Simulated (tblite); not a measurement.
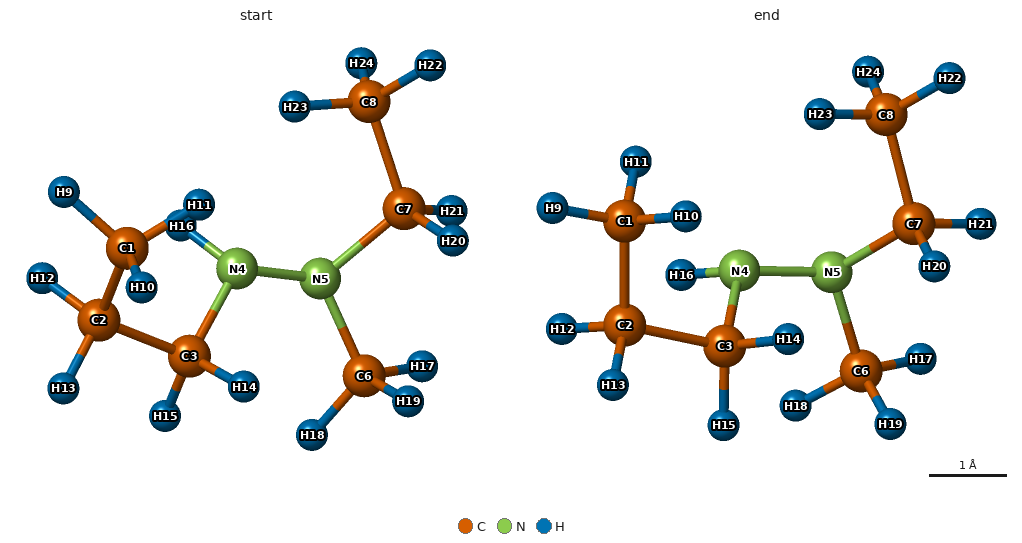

The structure of C$_{6}$H$_{16}$N$_{2}$ before (left) and after (right) a relaxation, at one scale.

Style: ball-and-stick. Shown from a free direction.

Computed with GFN2-xTB geometry optimisation, gas phase (tblite). 

What changed between the two?

Answer. The atom that moves furthest after the best rigid fit is H11 (1.37 Å). Largest moves by element: H 1.37 Å, C 0.53 Å, N 0.28 Å. Among the contacts that change: N4–H16 1.080 → 1.017 Å, N4–N5 1.348 → 1.409 Å, C1–H11 1.127 → 1.086 Å, C3–H15 1.068 → 1.104 Å. Among the angles between lasting bonds that change: N5–C6–H18 115.9° → 109.1°, C2–C3–H14 103.4° → 109.3°, N4–C3–H15 119.0° → 113.1°. Among other motions, groups turn about N4–N5 by about 55°, C1–C2 by about 35°, C7–C8 by about 30°. The energy falls by 103.1 kJ/mol in 183 geometry steps.

Run time: the GFN2-xTB geometry optimisation behind this (24 atoms in its input) took 4.6 s of wall time on one thread of Intel Xeon at 2.5 GHz, with a peak memory of 0.18 GiB. The host was shared, so the time is rough.
